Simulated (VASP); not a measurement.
Consider RbZn₅O₂ (amorphous cell).

```cif
data_structure
_symmetry_space_group_name_H-M 'P 1'
_symmetry_Int_Tables_number 1
_cell_length_a 5.8557
_cell_length_b 6.3301
_cell_length_c 8.0648
_cell_angle_alpha 81.176
_cell_angle_beta 96.421
_cell_angle_gamma 89.777
_cell_volume 293.48
loop_
_atom_site_label
_atom_site_type_symbol
_atom_site_fract_x
_atom_site_fract_y
_atom_site_fract_z
_atom_site_occupancy
O1 O 0.33973 0.33696 0.82635 1
O2 O 0.49423 0.69832 0.28216 1
O3 O 0.81023 0.94371 0.13498 1
O4 O 0.09760 0.80126 0.76714 1
Rb1 Rb 0.55794 0.74646 0.88701 1
Rb2 Rb 0.77785 0.99986 0.48952 1
Zn1 Zn 0.97023 0.48996 0.15048 1
Zn2 Zn 0.13547 0.07433 0.90964 1
Zn3 Zn 0.16109 0.88934 0.21633 1
Zn4 Zn 0.62782 0.41633 0.63691 1
Zn5 Zn 0.99423 0.47438 0.83007 1
Zn6 Zn 0.66648 0.22623 0.96314 1
Zn7 Zn 0.22887 0.22059 0.36924 1
Zn8 Zn 0.55480 0.38048 0.21084 1
Zn9 Zn 0.33468 0.71844 0.51455 1
Zn10 Zn 0.96667 0.50093 0.46000 1
```

Not relaxed (largest force 1.7 eV/Å).

These are results of VASP Kohn-Sham DFT of a periodic cell, PBE, VASP PAW PBE potentials, recommended (VASP 6.6.1), not measurements.

> What will maps of the valence pseudo-density and electron localisation function show?

Zn–O (2.19 Å): ρ is about 0.39 e/Å³ halfway; the ELF peaks at about 0.80 in the valence shell of O, 0.6 Å from its nucleus, and is about 0.25 at the midpoint: no shared electron pair shows on this line.

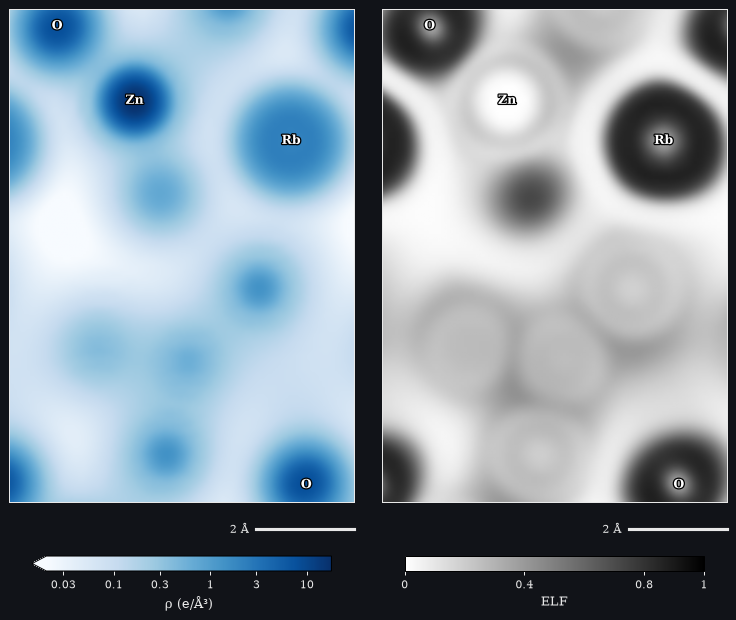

Computed valence pseudo-density and electron localisation function on the (101̄) plane of the calculation cell, in this order. Atoms just off the plane (O, 0.8 Å away and Zn, 0.7 Å away) can leave unmarked features too.

The density is the valence pseudo-density of a PAW calculation; it isn't the true density close to the nuclei.

The PBE single point behind this (16 atoms in its input) took 6.3 min of wall time on one MPI rank of Intel Xeon 6975P-C (Granite Rapids). The command was `mpirun -np 1 vasp_std > vasp.out`. The host was shared with other jobs, which can slow a run.
